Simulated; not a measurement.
# Density-of-states calculation of MgTiAs3 (part 1 of 2)

The run: density-of-states calculation of MgTiAs3 (10 atoms in the cell). Method and program: DFT with HSE06, PAW plane waves, no spin polarisation (unnamed code).

The structure is a generated one, with these elements put on the sites of a known structure type; it need not be a known phase. Figures and captions count atoms from 1; the log counts them from 0 in places.

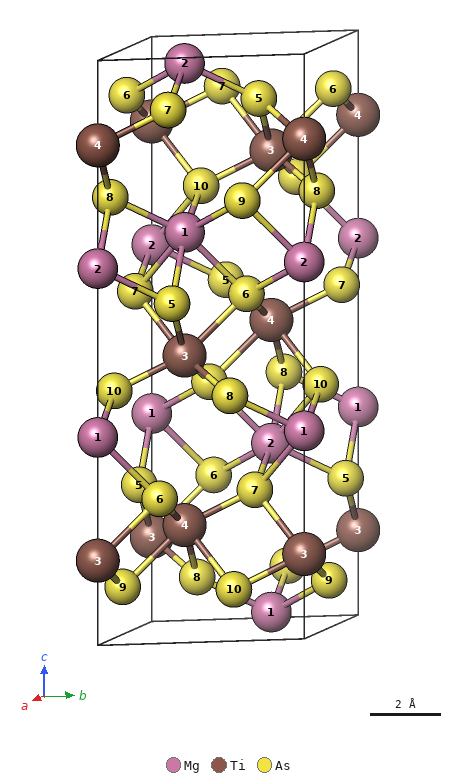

*The structure as given in the input (ball-and-stick view of the cell 3 times as large as that of the calculation, set on its symmetry axes, seen slightly off an axis; atoms are numbered from 1 in the order of the input).*

## Key numbers

| quantity | value |
| --- | --- |
| outcome | converged |
| space group (tolerance 0.01 Å) | R-3 (148) |
| electrons treated | 134 |
| free energy | −37988.7233 eV |
| Fermi energy | 10.324 eV |
| pressure | 18.09 GPa |
| electronic character | metal |
| largest force (length of the vector) | 3.810 eV/Å |
| hardware | 2 threads of an Arm (aarch64) CPU, shared host |
| wall time | 5.7 min (CPU time 11 min) |
| peak memory | 2.1 GiB |

## Notes

Warnings of the run: the exchange loop's threshold is looser than advised for the stress; the SCF threshold is looser than advised for the printed stress; the structure was made exactly symmetric; the k-point mesh lowers the symmetry that the run can use. The k-point mesh is coarse for a cell of this size, so the results may not be converged.

## The input
```yaml
crystal:
  lattice:
    - [3.091156, 5.354036, 0.0]
    - [-3.091156, 5.354036, 0.0]
    - [-3.091156, 1.784674, 5.666919]
  atoms:
    - { symbol: Mg, position: [0.35563, 0.28874, 0.06689] }
    - { symbol: Mg, position: [0.64437, 0.71126, 0.93311] }
    - { symbol: Ti, position: [0.14496, 0.71008, 0.43488] }
    - { symbol: Ti, position: [0.85504, 0.28992, 0.56512] }
    - { symbol: As, position: [0.56231, 0.21308, 0.73923] }
    - { symbol: As, position: [0.22461, 0.82308, 0.73923] }
    - { symbol: As, position: [0.95231, 0.48538, 0.73923] }
    - { symbol: As, position: [0.43769, 0.78692, 0.26077] }
    - { symbol: As, position: [0.77539, 0.17692, 0.26077] }
    - { symbol: As, position: [0.04769, 0.51462, 0.26077] }
kpoints:
  mp_grid: { grid: [2, 3, 2], shift: [0, 0, 0] }
magnetization:
  spin_polarized: false
scf:
  occupations: { method: fermi_dirac, width: 0.0766 }
hamiltonian:
  pseudopotentials: { kind: paw }
  xc: hse06
basis:
  ecutwfc: 420
  fft_grid_basis: typed
output:
  forces: true
  stress: true
  eigenvalues: true
  bader: true
  populations: true
  elf: true
  write_potential: true
  volumetric_format: npy
  dos:
    e_range: [-12, 8]
    de: 0.05
    projected: { site_lists: { As: [As], Mg: [Mg], Ti: [Ti] } }
    method: { smearing: { sigma: 0.1, scheme: gaussian } }
```

## What the program printed
```
Warning: crystal.lattice misses the space group found at crystal.symmetry.tolerance 1.0e-5 in a digit that the deck types, which is why this is a warning: making the lattice exact moves one of its numbers by a whole unit of that number's last typed decimal, or more. The operation that it misses by the most changes a squared length by the fraction 1.77e-6. The run uses the lattice that is a stretch of the typed one, with no rotation, onto the one that keeps every operation to a double's rounding (on a very oblique basis the stretch itself rounds by more); the deck's lattice vector that moved farthest moved by 3.11e-6 Å. To run the lattice as typed, set crystal.symmetry.tolerance under 1.77e-6, the least fraction by which an operation that the lattice misses changes a squared length (the same key also sets how far an atom may lie from its image, so lowering it can lose operations that the atoms keep only within it), or set crystal.symmetry.detect: false (a key that needs symmetry detection or time reversal refuses this as the deck is read). crystal.lattice made exact, in Å and degrees: [[3.0911550629256155, 5.354037623060482, 2.204505895772153e-6], [-3.0911550629256155, 5.354037623060482, 2.2045058960856135e-6], [-3.0911550629256155, 1.7846768743531405, 5.66691973483674]]. Pasted over the deck's crystal.lattice, beside positions in fractional coordinates, it runs the same cell (given as lengths and angles, that cell in the form's own orientation, a rigid turn of the misfit's size from the one run here, for which a checkpoint.post_process_only pass over this run's state can be refused: where this run relaxes nothing, give such a pass this deck's own crystal.lattice, as typed; behind a relaxation, as crystal.lattice, the state's own cell, identity.cell in its checkpoint.json), and a matrix so pasted ends this notice, except on a very skew basis of the lattice, where the rounding of the pasted numbers themselves can read as a misfit: the cell is then moved again, and that move is told again. The lattice as run is in this notice's lattice.as_run_ang field (Run.prep()["deck_notices"] in Python, the deck_notice line of an events file, deck_notices of dft run --dry-run=json, or deck_notices in record.json in the deck's checkpoint.write directory).
Warning: crystal.symmetry: narrowed to the stabiliser of the k-point mesh — unitary ops 6 → 2; excluded 4 operations that carry a point of the 2×3×2 mesh (shift [0, 0, 0]) off the mesh (the run samples exactly the mesh kpoints.mp_grid names, as under crystal.symmetry.detect: false, and its converged state has the mesh's symmetry, not the crystal's; ε∞, the Born charges and the force constants of a linear response (`dielectric:` by the response, `phonons.method: dfpt`) are averaged over those of the crystal's operations that the state keeps within a tolerance, where `mesh_tensors`, `unaveraged_element` or `gamma_mean_max_change_ev_ang2` stands beside them; a row that `dielectric.field_direction` solves alone is averaged likewise, with nothing beside; a Γ-centred mesh of equal divisions is mapped onto itself by every operation and keeps the whole group, as does a half-shifted one under kpoints.further_shifts: images)
Warning: output.stress: scf.convergence.dr2_threshold = 1e-7 eV (the SCF's general default) is looser than the 1e-9 eV advised for a printed stress (1e-10 eV for each atom of the cell: 10). What an SCF threshold leaves in a stress goes as its square root, and in the free energy as the threshold itself, and one threshold admits the most on a small cell: of the crystals measured, under no hybrid functional and no lock of the moments, on runs that ended without the residual-converged pass, on stresses that held no estimate of that error, the worst erred by over 100 MPa in a component at 1e-7 eV an atom and by under 5 at 1e-10. Set scf.convergence.dr2_threshold to 1e-9 eV or tighter. The threshold is an SCF's pass mark: one that does not reach it within its budget of iterations ends unconverged, or closes short of it on a stop that the run arms, and scf.convergence.dr2_threshold's page says what that costs each kind of run
Warning: output.stress: scf.exx.energy_threshold = 1e-6 eV is looser than the 1e-7 eV advised for a stress under a hybrid functional (1e-8 eV for each atom of the cell: 10). Every SCF of the exchange loop can meet its threshold on dr2 while the loop round them stops early: no threshold on dr2 bounds what that leaves in the stress. Set scf.exx.energy_threshold to 1e-7 eV or tighter. The threshold is the loop's pass mark: a loop that does not reach it within its budget of cycles ends unconverged, and scf.exx.energy_threshold's page has the law
Engine: dft, aarch64-unknown-linux-gnu
Pseudopotentials: kind: paw
Pseudopotential: Mg, paw, valence charge 10, recommended cutoff 420 eV (normal), Mg.paw
Pseudopotential: Ti, paw, valence charge 12, recommended cutoff 420 eV (normal), Ti.paw
Pseudopotential: As, paw, valence charge 15, recommended cutoff 420 eV (normal), As.paw
Functional definition: HSE06
  parameter a = 0.25
  parameter omega = 0.11/bohr
  exchange = pbe_x - a*pbe_x_sr(omega) + a*exact_x_sr(omega)
  correlation = pbe_c
Crystal: 10 atoms, lattice volume = 187.577 Å³
Basis set: ecut = 420 eV, 3673 PW (Γ), exchange–correlation on 90×90×90 points (8 copies of the dense FFT grid, shifted against one another)
Bands: 81, of which v1, the nominal top of the filled ones, is band 67 counted from 1 (66 counted from 0)
Symmetry: 2 space group operations
k-points: 8 of 12
Non-local potential: Mg, projectors of the file, l = 0: 3, l = 1: 2, l = 2: 1
Non-local potential: Ti, projectors of the file, l = 0: 3, l = 1: 2, l = 2: 3, l = 3: 1
Non-local potential: As, projectors of the file, l = 0: 2, l = 1: 2, l = 2: 3, l = 3: 1
PAW form: soft (Blöchl's): semilocal exchange-correlation on the pseudo side does not see the compensation charge
PAW frozen core: Mg, regenerated for the run's functional, and the local potential with it (the file was generated under x = pbe(κ = 0.804, μ = 0.2195149727645171), c = pbe(β = 0.06672455060314922))
PAW frozen core: Ti, regenerated for the run's functional, and the local potential with it (the file was generated under x = pbe(κ = 0.804, μ = 0.2195149727645171), c = pbe(β = 0.06672455060314922))
PAW frozen core: As, regenerated for the run's functional, and the local potential with it (the file was generated under x = pbe(κ = 0.804, μ = 0.2195149727645171), c = pbe(β = 0.06672455060314922))
PAW one-centre angular grid: Mg, 110 points (default); XC on 96 Gauss nodes
PAW one-centre angular grid: Ti, 590 points (default); XC on 64 Gauss nodes
PAW one-centre angular grid: As, 590 points (default); XC on 64 Gauss nodes
Initial density: superposition of atomic densities (neutral atoms: chi_scale 0, normalization atom), corrected by the library's trained network
Initial wavefunctions: pseudopotential atomic-orbital guess
Functional: x = pbe(κ = 0.804, μ = 0.2195149727645171), c = pbe(β = 0.06672455060314922), warm-up for x = pbe(κ = 0.804, μ = 0.2195149727645171) + 0.25 (exact − pbe) at short range (hse, ω = 0.20786987370883472 Å⁻¹), c = pbe(β = 0.06672455060314922); HSE06 as pw.x's `hse` composes it (authors' and Libxc's form: `xc: wpbeh`)
SCF iter   1: F=—  HF=-37982.636070 eV  |F-HF|=—  |Δ(HF+E_count)|=         —  Δρ=3.94e-3  dr2=2.74e-2  ethr=1.77e-3  ⟨swp⟩=6.4  Hψ=2500  notcnv=0
preconditioner: auto → Kerker (q_TF=auto, 2.580 Å⁻¹)  [metal: Δε(μ)=0.019 eV  Ē_g=7.337 eV  σ=0.077 eV  W_gap=0.06  n_scr=58 (ndim 8)  ℏωp=17.6 eV  f_vac=0.010  D(μ)=9.47/eV (n_scr^D=88)]
SCF iter   2: F=—  HF=-37982.634695 eV  |F-HF|=—  |Δ(HF+E_count)|=   1.38e-3  Δρ=2.24e-3  dr2=8.94e-3  ethr=2.04e-5  ⟨swp⟩=3.0  Hψ=1264  notcnv=0
SCF iter   3: F=—  HF=-37982.634899 eV  |F-HF|=—  |Δ(HF+E_count)|=   2.04e-4  Δρ=1.24e-3  dr2=5.10e-3  ethr=6.67e-6  ⟨swp⟩=3.0  Hψ=1433  notcnv=0
iter 4 solved again at ethr=2.01e-7 eV; its pass at ethr=3.81e-6 eV (dr2=2.69e-4 eV) is discarded
SCF iter   4: F=—  HF=-37982.634372 eV  |F-HF|=—  |Δ(HF+E_count)|=   5.27e-4  Δρ=3.06e-4  dr2=2.62e-4  ethr=2.01e-7  ⟨swp⟩=4.0  Hψ=3041  notcnv=0
SCF iter   5: F=—  HF=-37982.634359 eV  |F-HF|=—  |Δ(HF+E_count)|=   1.24e-5  Δρ=1.25e-4  dr2=6.83e-5  ethr=1.95e-7  ⟨swp⟩=3.0  Hψ=1359  notcnv=0
SCF iter   6: F=—  HF=-37982.634345 eV  |F-HF|=—  |Δ(HF+E_count)|=   1.41e-5  Δρ=5.27e-5  dr2=1.22e-5  ethr=5.10e-8  ⟨swp⟩=3.0  Hψ=1502  notcnv=0
SCF iter   7: F=—  HF=-37982.634345 eV  |F-HF|=—  |Δ(HF+E_count)|=   7.07e-7  Δρ=2.43e-5  dr2=2.18e-6  ethr=9.09e-9  ⟨swp⟩=3.0  Hψ=1329  notcnv=0
SCF iter   8: F=—  HF=-37982.634345 eV  |F-HF|=—  |Δ(HF+E_count)|=   1.62e-7  Δρ=8.81e-6  dr2=3.71e-7  ethr=1.63e-9  ⟨swp⟩=3.0  Hψ=1354  notcnv=0
SCF iter   9: F=—  HF=-37982.634345 eV  |F-HF|=—  |Δ(HF+E_count)|=   7.29e-8  Δρ=3.94e-6  dr2=7.45e-8  ethr=2.77e-10  ⟨swp⟩=3.0  Hψ=1570  notcnv=0
SCF iter  10: F=—  HF=-37982.634345 eV  |F-HF|=—  |Δ(HF+E_count)|=  5.24e-10  Δρ=2.30e-6  dr2=1.63e-8  ethr=5.56e-11  ⟨swp⟩=3.0  Hψ=1635  notcnv=0
SCF iter  11: F=—  HF=-37982.634345 eV  |F-HF|=—  |Δ(HF+E_count)|=   2.91e-9  Δρ=9.63e-7  dr2=3.96e-9  ethr=1.22e-11  ⟨swp⟩=3.0  Hψ=1558  notcnv=0
SCF iter  12: F=-37982.634345 eV  HF=-37982.634345 eV  |F-HF|=6.55e-11  |Δ(HF+E_count)|=  9.09e-10  Δρ=3.43e-7  dr2=4.23e-10  ethr=2.96e-12  ⟨swp⟩=3.0  Hψ=1355  notcnv=0
SCF 1 converged in 12 iterations: F = -37982.634345 eV  dr2 = 4.23e-10
  greatest PAW one-centre occupation: 1.000 electrons in one spin orbital (limit 2), on the Mg atom at site 1 (counted from 0), in its partial waves of l = 0
Initial density: handed on by an earlier stage of this run
Initial wavefunctions: those handed on with the density
Functional: x = pbe(κ = 0.804, μ = 0.2195149727645171) + 0.25 (exact − pbe) at short range (hse, ω = 0.20786987370883472 Å⁻¹), c = pbe(β = 0.06672455060314922); HSE06 as pw.x's `hse` composes it (authors' and Libxc's form: `xc: wpbeh`)
Exchange kernel: α = 0.2500, screened, ω = 0.2079 Å⁻¹, Wigner–Seitz truncation, v(0) = 1005.4208 eV·Å³, q-mesh 2×3×2, nearest image of the exchange supercell L = 12.36 Å, pair-density grid 24×24×27, without the augmentation charges, whose exchange is taken in its separable form by FFT convolution over the k-point mesh (sized by the pseudopotential files, 40×32×40 at the most), smooth part of the exact exchange by density-matrix convolution
Frozen-core exchange: fock
iter 1 solved again at ethr=8.96e-4 eV; its pass at ethr=1.00e-1 eV (dr2=1.20e0 eV) is discarded
SCF iter   1: F=—  HF=-37988.929733 eV  |F-HF|=—  |Δ(HF+E_count)|=         —  Δρ=1.96e-2  dr2=1.35e0  ethr=8.96e-4  ⟨swp⟩=4.9  Hψ=2844  notcnv=0
preconditioner: auto → Kerker (q_TF=auto, 2.580 Å⁻¹)  [metal: Δε(μ)=0.018 eV  Ē_g=8.764 eV  σ=0.077 eV  W_gap=0.06  n_scr=58 (ndim 8)  ℏωp=17.6 eV  f_vac=0.011  D(μ)=8.28/eV (n_scr^D=64)]
SCF iter   2: F=—  HF=-37988.722970 eV  |F-HF|=—  |Δ(HF+E_count)|=   2.07e-1  Δρ=5.04e-3  dr2=5.26e-2  ethr=8.96e-4  ⟨swp⟩=4.0  Hψ=1550  notcnv=0
SCF iter   3: F=—  HF=-37988.722663 eV  |F-HF|=—  |Δ(HF+E_count)|=   3.08e-4  Δρ=3.35e-3  dr2=1.34e-2  ethr=3.63e-5  ⟨swp⟩=3.1  Hψ=1456  notcnv=0
SCF iter   4: F=—  HF=-37988.723303 eV  |F-HF|=—  |Δ(HF+E_count)|=   6.40e-4  Δρ=1.07e-3  dr2=1.92e-3  ethr=8.26e-6  ⟨swp⟩=3.1  Hψ=1468  notcnv=0
SCF iter   5: F=—  HF=-37988.723223 eV  |F-HF|=—  |Δ(HF+E_count)|=   8.00e-5  Δρ=4.06e-4  dr2=5.27e-4  ethr=1.30e-6  ⟨swp⟩=3.9  Hψ=1688  notcnv=0
SCF iter   6: F=—  HF=-37988.723095 eV  |F-HF|=—  |Δ(HF+E_count)|=   1.28e-4  Δρ=2.17e-4  dr2=1.70e-4  ethr=3.69e-7  ⟨swp⟩=3.2  Hψ=1247  notcnv=0
SCF iter   7: F=—  HF=-37988.723081 eV  |F-HF|=—  |Δ(HF+E_count)|=   1.34e-5  Δρ=1.11e-4  dr2=4.35e-5  ethr=1.22e-7  ⟨swp⟩=3.9  Hψ=1404  notcnv=0  defer=4
SCF iter   8: F=-37988.723075 eV  HF=-37988.723077 eV  |F-HF|=1.61e-6  |Δ(HF+E_count)|=   4.83e-6  Δρ=2.85e-5  dr2=4.11e-6  ethr=3.14e-8  ⟨swp⟩=3.4  Hψ=1395  notcnv=0  defer=2
SCF 2 stopped early in 8 iterations: F = -37988.723075 eV  dr2 = 4.11e-6
  Residual-converged pass: ⟨swp⟩=4.0  Hψ=2091  notcnv=0  max |occ|·‖R‖ = 4.9e-6 eV (tolerance 6.7e-6 eV)  dr2=4.03e-6  dr2_onsite=2.04e-7  max |Δocc| = 3.8e-9
hybrid outer 1: dexx = +7.002e-2 eV, tail = 4.24e-4 eV
Exchange kernel: α = 0.2500, screened, ω = 0.2079 Å⁻¹, Wigner–Seitz truncation, v(0) = 1005.4208 eV·Å³, q-mesh 2×3×2, nearest image of the exchange supercell L = 12.36 Å, pair-density grid 24×24×27, without the augmentation charges, whose exchange is taken in its separable form by FFT convolution over the k-point mesh (sized by the pseudopotential files, 40×32×40 at the most), smooth part of the exact exchange by density-matrix convolution
Frozen-core exchange: fock
```
